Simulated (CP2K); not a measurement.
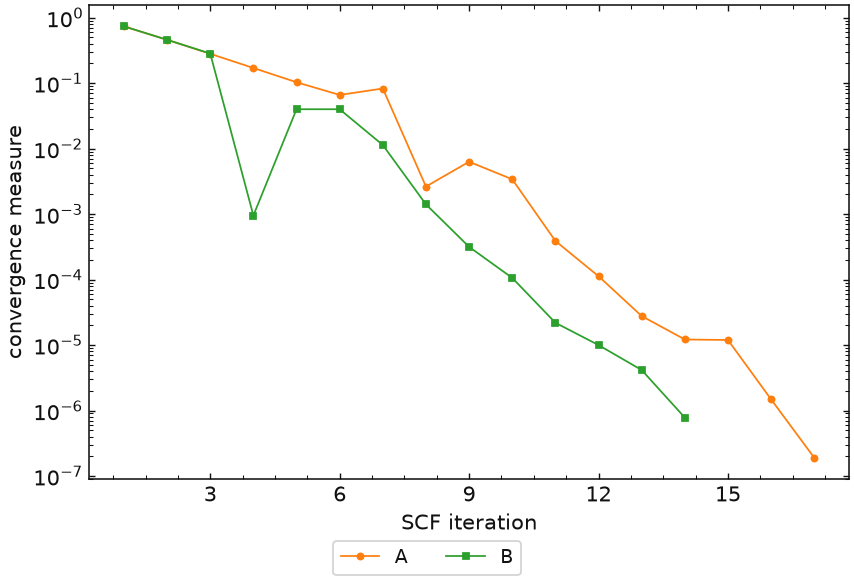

Two SCF runs that differ in one setting.
System: CH₄F₂OSi₂ (SMILES OC1[SiH2][Si]1(F)F).
Method: RHF PDG (CP2K 2026.2).

A: usual settings
B: eps_diis set to 0.5 (from 0.1)

### Which runs converged, and in how many iterations?

Run B converged in 14 iterations. Run A converged in 17 iterations. CP2K mixes the density linearly, with weight alpha, until the error falls below EPS_DIIS, and only then turns to DIIS. That happens at step 7 with the usual settings and at step 3 in the changed run. Both end at the same energy within 1 meV.

Time and hardware: of two timed runs behind this (inputs of 10 atoms), the shorter needed 0.46 s of wall time and the longer 0.47 s, on one thread of Arm Neoverse N1. The hosts were shared with other jobs.
